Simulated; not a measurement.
## Molecular dynamics of Si₂H₆O (part 1 of 3)

The run: molecular dynamics of Si₂H₆O. Method and program: RKS r2SCANh-D4/cc-pVDZ.

It belongs to a series of runs on one base structure; here: dynamics from the highest image of the converged band. Figures and captions count atoms from 1; the log counts them from 0 in places.

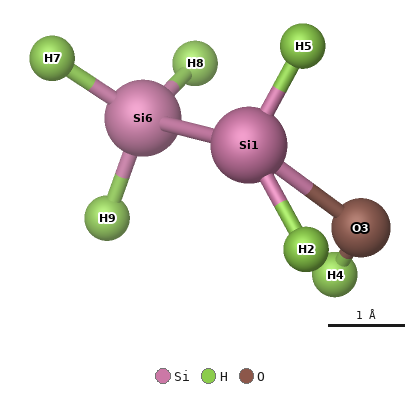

*The input geometry (ball-and-stick view, seen at a tilt; atoms are numbered from 1 in the order of the input).*

**Input**
```yaml
crystal:
  periodic: [false, false, false]
  atoms:
    - { symbol: Si, position_ang: [-0.202086, -0.156775, 0.693475] }
    - { symbol: H, position_ang: [1.287313, -0.07331, 1.310847] }
    - { symbol: O, position_ang: [1.629566, 0.18211, 0.074528] }
    - { symbol: H, position_ang: [2.02642, -0.658888, -0.208134] }
    - { symbol: H, position_ang: [-0.878478, 1.104969, 0.228002] }
    - { symbol: Si, position_ang: [-1.018533, -1.853398, -0.725145] }
    - { symbol: H, position_ang: [-2.407429, -2.228601, -0.308712] }
    - { symbol: H, position_ang: [-1.039098, -1.447258, -2.16866] }
    - { symbol: H, position_ang: [-0.149678, -3.06945, -0.5997] }
basis:
  gaussian: { orbitals: cc-pVDZ }
hamiltonian:
  xc: r2scanh
  dispersion: d4
md:
  timestep: 0.5
  n_steps: 200
  ensemble: nve
  temperature: 100.0
  initial_velocities: maxwell_boltzmann
  seed: 9400
```

Command:
```bash
dft run input.yaml --threads 2 --pin off --max-ram 3072MiB --backend cpu --events-out ev --progress --plain --runs-dir out
```

**What the program printed**
```
Engine: dft, x86_64-unknown-linux-gnu
Functional definition: r2SCANh
  parameter a = 0.1
  parameter k0 = 0.174
  parameter k1 = 0.065
  parameter a1 = 4.9479
  exchange = (1 - a)*r2scan_x(k0 = k0, k1 = k1, a1 = a1) + a*exact_x
  correlation = r2scan_c
870 factors; integrals over basis functions are off by at most 4.8e-4 eV
mean field evaluation 1: about -17890.9336 eV, gradient 4.5e1 eV
mean field evaluation 2: about -17865.8831 eV, gradient 1.1e2 eV
mean field evaluation 4: about -17894.5641 eV, gradient 6.2e0 eV
mean field evaluation 8: about -17894.7070 eV, gradient 5.9e-2 eV
mean field -17894.70702003 eV, -657.6183535182 hartree, gradient 3.3e-5 eV, S^2 0.000000; 0 other end points of the search recorded, 0 dependent functions left out
the calculation of the forces begins
reference -17894.70702960 eV, -657.6183538699 hartree; 21, 21 occupied and 59, 59 virtual orbitals, 870 factors
md step     0: t =     0.00 fs  T =   100.0 K  F+E_penalty+E_count = -17894.74735476 eV  E_kin = 0.090482 eV  conserved = -17894.65687276 eV  (24 SCF iters)
these checks for a lower state are left out or cut short: starts, cluster_reference, orbital_swaps, neighbouring_geometries, increment
870 factors; integrals over basis functions are off by at most 4.8e-4 eV
mean field evaluation 16: about -17894.7072 eV, gradient 4.3e-1 eV
mean field -17894.70553819 eV, -657.6182990613 hartree, gradient 3.0e-5 eV, S^2 0.000000; 0 other end points of the search recorded, 0 dependent functions left out
the calculation of the forces begins
reference -17894.70554776 eV, -657.6182994132 hartree; 21, 21 occupied and 59, 59 virtual orbitals, 870 factors
md step     1: t =     0.50 fs  T =    98.4 K  F+E_penalty+E_count = -17894.74588966 eV  E_kin = 0.089039 eV  conserved = -17894.65685106 eV  (25 SCF iters)
[... from here on the SCF iterations and repeated set-up lines of each step are left out, up to the last step ...]
md step     2: t =     1.00 fs  T =    93.8 K  F+E_penalty+E_count = -17894.74170124 eV  E_kin = 0.084900 eV  conserved = -17894.65680109 eV  (25 SCF iters)
md step     3: t =     1.50 fs  T =    87.1 K  F+E_penalty+E_count = -17894.73555398 eV  E_kin = 0.078818 eV  conserved = -17894.65673618 eV  (23 SCF iters)
md step     4: t =     2.00 fs  T =    79.3 K  F+E_penalty+E_count = -17894.72845931 eV  E_kin = 0.071789 eV  conserved = -17894.65667035 eV  (23 SCF iters)
md step     5: t =     2.50 fs  T =    71.7 K  F+E_penalty+E_count = -17894.72145383 eV  E_kin = 0.064839 eV  conserved = -17894.65661467 eV  (23 SCF iters)
md step     6: t =     3.00 fs  T =    65.0 K  F+E_penalty+E_count = -17894.71542326 eV  E_kin = 0.058849 eV  conserved = -17894.65657434 eV  (23 SCF iters)
md step     7: t =     3.50 fs  T =    60.2 K  F+E_penalty+E_count = -17894.71101757 eV  E_kin = 0.054469 eV  conserved = -17894.65654879 eV  (23 SCF iters)
md step     8: t =     4.00 fs  T =    57.6 K  F+E_penalty+E_count = -17894.70865500 eV  E_kin = 0.052121 eV  conserved = -17894.65653445 eV  (23 SCF iters)
md step     9: t =     4.50 fs  T =    57.5 K  F+E_penalty+E_count = -17894.70857314 eV  E_kin = 0.052045 eV  conserved = -17894.65652787 eV  (25 SCF iters)
md step    10: t =     5.00 fs  T =    60.1 K  F+E_penalty+E_count = -17894.71087907 eV  E_kin = 0.054351 eV  conserved = -17894.65652846 eV  (25 SCF iters)
md step    11: t =     5.50 fs  T =    65.2 K  F+E_penalty+E_count = -17894.71556677 eV  E_kin = 0.059030 eV  conserved = -17894.65653668 eV  (25 SCF iters)
md step    12: t =     6.00 fs  T =    72.9 K  F+E_penalty+E_count = -17894.72251149 eV  E_kin = 0.065959 eV  conserved = -17894.65655296 eV  (25 SCF iters)
md step    13: t =     6.50 fs  T =    82.8 K  F+E_penalty+E_count = -17894.73146663 eV  E_kin = 0.074891 eV  conserved = -17894.65657553 eV  (25 SCF iters)
md step    14: t =     7.00 fs  T =    94.5 K  F+E_penalty+E_count = -17894.74209709 eV  E_kin = 0.085498 eV  conserved = -17894.65659924 eV  (24 SCF iters)
md step    15: t =     7.50 fs  T =   107.7 K  F+E_penalty+E_count = -17894.75406737 eV  E_kin = 0.097452 eV  conserved = -17894.65661583 eV  (24 SCF iters)
md step    16: t =     8.00 fs  T =   122.2 K  F+E_penalty+E_count = -17894.76717741 eV  E_kin = 0.110561 eV  conserved = -17894.65661667 eV  (24 SCF iters)
md step    17: t =     8.50 fs  T =   138.0 K  F+E_penalty+E_count = -17894.78150594 eV  E_kin = 0.124909 eV  conserved = -17894.65659717 eV  (24 SCF iters)
md step    18: t =     9.00 fs  T =   155.8 K  F+E_penalty+E_count = -17894.79749322 eV  E_kin = 0.140931 eV  conserved = -17894.65656216 eV  (24 SCF iters)
md step    19: t =     9.50 fs  T =   176.1 K  F+E_penalty+E_count = -17894.81588355 eV  E_kin = 0.159354 eV  conserved = -17894.65652966 eV  (25 SCF iters)
md step    20: t =    10.00 fs  T =   200.0 K  F+E_penalty+E_count = -17894.83747056 eV  E_kin = 0.180939 eV  conserved = -17894.65653113 eV  (24 SCF iters)
md step    21: t =    10.50 fs  T =   227.7 K  F+E_penalty+E_count = -17894.86265018 eV  E_kin = 0.206046 eV  conserved = -17894.65660379 eV  (24 SCF iters)
md step    22: t =    11.00 fs  T =   258.8 K  F+E_penalty+E_count = -17894.89091032 eV  E_kin = 0.234143 eV  conserved = -17894.65676729 eV  (25 SCF iters)
md step    23: t =    11.50 fs  T =   291.3 K  F+E_penalty+E_count = -17894.92059218 eV  E_kin = 0.263603 eV  conserved = -17894.65698922 eV  (24 SCF iters)
md step    24: t =    12.00 fs  T =   323.0 K  F+E_penalty+E_count = -17894.94941339 eV  E_kin = 0.292258 eV  conserved = -17894.65715514 eV  (25 SCF iters)
md step    25: t =    12.50 fs  T =   352.6 K  F+E_penalty+E_count = -17894.97609982 eV  E_kin = 0.319002 eV  conserved = -17894.65709813 eV  (24 SCF iters)
md step    26: t =    13.00 fs  T =   382.3 K  F+E_penalty+E_count = -17895.00260378 eV  E_kin = 0.345871 eV  conserved = -17894.65673230 eV  (24 SCF iters)
md step    27: t =    13.50 fs  T =   418.6 K  F+E_penalty+E_count = -17895.03496066 eV  E_kin = 0.378721 eV  conserved = -17894.65623952 eV  (24 SCF iters)
md step    28: t =    14.00 fs  T =   468.9 K  F+E_penalty+E_count = -17895.08037168 eV  E_kin = 0.424307 eV  conserved = -17894.65606422 eV  (24 SCF iters)
md step    29: t =    14.50 fs  T =   535.4 K  F+E_penalty+E_count = -17895.14095803 eV  E_kin = 0.484418 eV  conserved = -17894.65654043 eV  (24 SCF iters)
md step    30: t =    15.00 fs  T =   610.0 K  F+E_penalty+E_count = -17895.20940031 eV  E_kin = 0.551898 eV  conserved = -17894.65750199 eV  (24 SCF iters)
md step    31: t =    15.50 fs  T =   677.7 K  F+E_penalty+E_count = -17895.27157870 eV  E_kin = 0.613182 eV  conserved = -17894.65839667 eV  (24 SCF iters)
md step    32: t =    16.00 fs  T =   724.7 K  F+E_penalty+E_count = -17895.31453175 eV  E_kin = 0.655758 eV  conserved = -17894.65877331 eV  (24 SCF iters)
md step    33: t =    16.50 fs  T =   745.5 K  F+E_penalty+E_count = -17895.33305961 eV  E_kin = 0.674499 eV  conserved = -17894.65856071 eV  (25 SCF iters)
md step    34: t =    17.00 fs  T =   743.8 K  F+E_penalty+E_count = -17895.33093570 eV  E_kin = 0.672968 eV  conserved = -17894.65796725 eV  (24 SCF iters, 3 dispersion substeps)
md step    35: t =    17.50 fs  T =   730.1 K  F+E_penalty+E_count = -17895.31790634 eV  E_kin = 0.660643 eV  conserved = -17894.65726320 eV  (24 SCF iters, 3 dispersion substeps)
md step    36: t =    18.00 fs  T =   717.1 K  F+E_penalty+E_count = -17895.30554531 eV  E_kin = 0.648887 eV  conserved = -17894.65665863 eV  (24 SCF iters, 3 dispersion substeps)
md step    37: t =    18.50 fs  T =   715.7 K  F+E_penalty+E_count = -17895.30388172 eV  E_kin = 0.647599 eV  conserved = -17894.65628270 eV  (24 SCF iters, 3 dispersion substeps)
md step    38: t =    19.00 fs  T =   732.8 K  F+E_penalty+E_count = -17895.31922759 eV  E_kin = 0.663021 eV  conserved = -17894.65620650 eV  (24 SCF iters, 3 dispersion substeps)
md step    39: t =    19.50 fs  T =   769.8 K  F+E_penalty+E_count = -17895.35295151 eV  E_kin = 0.696492 eV  conserved = -17894.65645914 eV  (24 SCF iters, 3 dispersion substeps)
md step    40: t =    20.00 fs  T =   822.2 K  F+E_penalty+E_count = -17895.40098905 eV  E_kin = 0.743969 eV  conserved = -17894.65702041 eV  (24 SCF iters, 3 dispersion substeps)
md step    41: t =    20.50 fs  T =   880.2 K  F+E_penalty+E_count = -17895.45421270 eV  E_kin = 0.796425 eV  conserved = -17894.65778731 eV  (24 SCF iters, 3 dispersion substeps)
md step    42: t =    21.00 fs  T =   930.2 K  F+E_penalty+E_count = -17895.50016256 eV  E_kin = 0.841636 eV  conserved = -17894.65852683 eV  (24 SCF iters, 3 dispersion substeps)
md step    43: t =    21.50 fs  T =   959.2 K  F+E_penalty+E_count = -17895.52677584 eV  E_kin = 0.867904 eV  conserved = -17894.65887189 eV  (24 SCF iters, 3 dispersion substeps)
md step    44: t =    22.00 fs  T =   961.0 K  F+E_penalty+E_count = -17895.52797999 eV  E_kin = 0.869502 eV  conserved = -17894.65847806 eV  (24 SCF iters, 3 dispersion substeps)
md step    45: t =    22.50 fs  T =   940.8 K  F+E_penalty+E_count = -17895.50862238 eV  E_kin = 0.851233 eV  conserved = -17894.65738986 eV  (24 SCF iters, 3 dispersion substeps)
md step    46: t =    23.00 fs  T =   914.3 K  F+E_penalty+E_count = -17895.48354399 eV  E_kin = 0.827253 eV  conserved = -17894.65629064 eV  (24 SCF iters, 3 dispersion substeps)
md step    47: t =    23.50 fs  T =   897.2 K  F+E_penalty+E_count = -17895.46782320 eV  E_kin = 0.811769 eV  conserved = -17894.65605394 eV  (23 SCF iters, 3 dispersion substeps)
md step    48: t =    24.00 fs  T =   892.9 K  F+E_penalty+E_count = -17895.46472603 eV  E_kin = 0.807892 eV  conserved = -17894.65683424 eV  (24 SCF iters, 3 dispersion substeps)
md step    49: t =    24.50 fs  T =   890.4 K  F+E_penalty+E_count = -17895.46354771 eV  E_kin = 0.805652 eV  conserved = -17894.65789616 eV  (24 SCF iters, 3 dispersion substeps)
md step    50: t =    25.00 fs  T =   874.4 K  F+E_penalty+E_count = -17895.44964408 eV  E_kin = 0.791211 eV  conserved = -17894.65843280 eV  (24 SCF iters, 3 dispersion substeps)
md step    51: t =    25.50 fs  T =   837.3 K  F+E_penalty+E_count = -17895.41583633 eV  E_kin = 0.757612 eV  conserved = -17894.65822399 eV  (24 SCF iters, 3 dispersion substeps)
md step    52: t =    26.00 fs  T =   782.9 K  F+E_penalty+E_count = -17895.36590789 eV  E_kin = 0.708368 eV  conserved = -17894.65753976 eV  (24 SCF iters, 3 dispersion substeps)
md step    53: t =    26.50 fs  T =   722.9 K  F+E_penalty+E_count = -17895.31089890 eV  E_kin = 0.654138 eV  conserved = -17894.65676076 eV  (24 SCF iters, 3 dispersion substeps)
md step    54: t =    27.00 fs  T =   671.1 K  F+E_penalty+E_count = -17895.26339981 eV  E_kin = 0.607242 eV  conserved = -17894.65615789 eV  (23 SCF iters, 3 dispersion substeps)
md step    55: t =    27.50 fs  T =   638.1 K  F+E_penalty+E_count = -17895.23322975 eV  E_kin = 0.577362 eV  conserved = -17894.65586801 eV  (23 SCF iters, 3 dispersion substeps)
md step    56: t =    28.00 fs  T =   629.1 K  F+E_penalty+E_count = -17895.22512967 eV  E_kin = 0.569192 eV  conserved = -17894.65593745 eV  (23 SCF iters, 3 dispersion substeps)
md step    57: t =    28.50 fs  T =   642.7 K  F+E_penalty+E_count = -17895.23793194 eV  E_kin = 0.581571 eV  conserved = -17894.65636050 eV  (23 SCF iters, 3 dispersion substeps)
md step    58: t =    29.00 fs  T =   671.5 K  F+E_penalty+E_count = -17895.26468206 eV  E_kin = 0.607603 eV  conserved = -17894.65707907 eV  (24 SCF iters, 3 dispersion substeps)
md step    59: t =    29.50 fs  T =   702.7 K  F+E_penalty+E_count = -17895.29372826 eV  E_kin = 0.635789 eV  conserved = -17894.65793938 eV  (24 SCF iters, 3 dispersion substeps)
md step    60: t =    30.00 fs  T =   721.4 K  F+E_penalty+E_count = -17895.31139962 eV  E_kin = 0.652768 eV  conserved = -17894.65863140 eV  (24 SCF iters, 3 dispersion substeps)
md step    61: t =    30.50 fs  T =   716.5 K  F+E_penalty+E_count = -17895.30701576 eV  E_kin = 0.648304 eV  conserved = -17894.65871153 eV  (25 SCF iters, 3 dispersion substeps)
md step    62: t =    31.00 fs  T =   687.1 K  F+E_penalty+E_count = -17895.27953566 eV  E_kin = 0.621659 eV  conserved = -17894.65787691 eV  (24 SCF iters, 3 dispersion substeps)
md step    63: t =    31.50 fs  T =   646.6 K  F+E_penalty+E_count = -17895.24154421 eV  E_kin = 0.585094 eV  conserved = -17894.65645052 eV  (24 SCF iters, 3 dispersion substeps)
md step    64: t =    32.00 fs  T =   617.2 K  F+E_penalty+E_count = -17895.21389758 eV  E_kin = 0.558427 eV  conserved = -17894.65547088 eV  (24 SCF iters, 3 dispersion substeps)
md step    65: t =    32.50 fs  T =   613.3 K  F+E_penalty+E_count = -17895.21068118 eV  E_kin = 0.554893 eV  conserved = -17894.65578835 eV  (23 SCF iters, 3 dispersion substeps)
md step    66: t =    33.00 fs  T =   630.3 K  F+E_penalty+E_count = -17895.22734933 eV  E_kin = 0.570274 eV  conserved = -17894.65707568 eV  (23 SCF iters, 3 dispersion substeps)
md step    67: t =    33.50 fs  T =   648.8 K  F+E_penalty+E_count = -17895.24525868 eV  E_kin = 0.587034 eV  conserved = -17894.65822487 eV  (23 SCF iters, 3 dispersion substeps)
md step    68: t =    34.00 fs  T =   650.8 K  F+E_penalty+E_count = -17895.24734033 eV  E_kin = 0.588821 eV  conserved = -17894.65851970 eV  (24 SCF iters, 3 dispersion substeps)
md step    69: t =    34.50 fs  T =   630.9 K  F+E_penalty+E_count = -17895.22889588 eV  E_kin = 0.570864 eV  conserved = -17894.65803208 eV  (25 SCF iters, 3 dispersion substeps)
md step    70: t =    35.00 fs  T =   596.8 K  F+E_penalty+E_count = -17895.19718216 eV  E_kin = 0.539966 eV  conserved = -17894.65721579 eV  (25 SCF iters, 3 dispersion substeps)
md step    71: t =    35.50 fs  T =   561.9 K  F+E_penalty+E_count = -17895.16489943 eV  E_kin = 0.508426 eV  conserved = -17894.65647380 eV  (25 SCF iters, 3 dispersion substeps)
md step    72: t =    36.00 fs  T =   539.2 K  F+E_penalty+E_count = -17895.14391596 eV  E_kin = 0.487896 eV  conserved = -17894.65602043 eV  (25 SCF iters, 3 dispersion substeps)
md step    73: t =    36.50 fs  T =   536.8 K  F+E_penalty+E_count = -17895.14166514 eV  E_kin = 0.485744 eV  conserved = -17894.65592137 eV  (24 SCF iters, 3 dispersion substeps)
md step    74: t =    37.00 fs  T =   556.7 K  F+E_penalty+E_count = -17895.15987332 eV  E_kin = 0.503706 eV  conserved = -17894.65616712 eV  (25 SCF iters, 3 dispersion substeps)
md step    75: t =    37.50 fs  T =   594.5 K  F+E_penalty+E_count = -17895.19460507 eV  E_kin = 0.537894 eV  conserved = -17894.65671151 eV  (25 SCF iters, 3 dispersion substeps)
md step    76: t =    38.00 fs  T =   640.6 K  F+E_penalty+E_count = -17895.23705805 eV  E_kin = 0.579603 eV  conserved = -17894.65745512 eV  (24 SCF iters, 3 dispersion substeps)
md step    77: t =    38.50 fs  T =   682.0 K  F+E_penalty+E_count = -17895.27531518 eV  E_kin = 0.617124 eV  conserved = -17894.65819128 eV  (24 SCF iters, 3 dispersion substeps)
md step    78: t =    39.00 fs  T =   706.4 K  F+E_penalty+E_count = -17895.29777637 eV  E_kin = 0.639203 eV  conserved = -17894.65857359 eV  (24 SCF iters, 3 dispersion substeps)
md step    79: t =    39.50 fs  T =   707.6 K  F+E_penalty+E_count = -17895.29850906 eV  E_kin = 0.640268 eV  conserved = -17894.65824115 eV  (24 SCF iters, 3 dispersion substeps)
md step    80: t =    40.00 fs  T =   691.0 K  F+E_penalty+E_count = -17895.28238508 eV  E_kin = 0.625203 eV  conserved = -17894.65718167 eV  (24 SCF iters, 3 dispersion substeps)
md step    81: t =    40.50 fs  T =   672.8 K  F+E_penalty+E_count = -17895.26476813 eV  E_kin = 0.608726 eV  conserved = -17894.65604232 eV  (24 SCF iters, 3 dispersion substeps)
md step    82: t =    41.00 fs  T =   670.0 K  F+E_penalty+E_count = -17895.26193884 eV  E_kin = 0.606184 eV  conserved = -17894.65575441 eV  (25 SCF iters, 3 dispersion substeps)
md step    83: t =    41.50 fs  T =   686.9 K  F+E_penalty+E_count = -17895.27805298 eV  E_kin = 0.621486 eV  conserved = -17894.65656717 eV  (24 SCF iters, 3 dispersion substeps)
md step    84: t =    42.00 fs  T =   711.7 K  F+E_penalty+E_count = -17895.30173983 eV  E_kin = 0.643987 eV  conserved = -17894.65775258 eV  (24 SCF iters, 3 dispersion substeps)
md step    85: t =    42.50 fs  T =   726.9 K  F+E_penalty+E_count = -17895.31618619 eV  E_kin = 0.657749 eV  conserved = -17894.65843751 eV  (24 SCF iters, 3 dispersion substeps)
md step    86: t =    43.00 fs  T =   722.0 K  F+E_penalty+E_count = -17895.31162664 eV  E_kin = 0.653269 eV  conserved = -17894.65835743 eV  (24 SCF iters, 3 dispersion substeps)
md step    87: t =    43.50 fs  T =   698.2 K  F+E_penalty+E_count = -17895.28957679 eV  E_kin = 0.631787 eV  conserved = -17894.65779007 eV  (24 SCF iters, 3 dispersion substeps)
md step    88: t =    44.00 fs  T =   665.3 K  F+E_penalty+E_count = -17895.25909784 eV  E_kin = 0.601970 eV  conserved = -17894.65712768 eV  (24 SCF iters, 3 dispersion substeps)
md step    89: t =    44.50 fs  T =   634.7 K  F+E_penalty+E_count = -17895.23094383 eV  E_kin = 0.574321 eV  conserved = -17894.65662243 eV  (24 SCF iters, 3 dispersion substeps)
md step    90: t =    45.00 fs  T =   615.8 K  F+E_penalty+E_count = -17895.21351198 eV  E_kin = 0.557145 eV  conserved = -17894.65636685 eV  (24 SCF iters, 3 dispersion substeps)
```

The r2SCANh-D4/cc-pVDZ dynamics run behind this (9 atoms in its input) took 4.1 min of wall time on 2 threads of Intel Xeon 6975P-C (Granite Rapids), with a peak memory of 0.2 GiB. The host was shared, so the time is rough. The program was a development build.
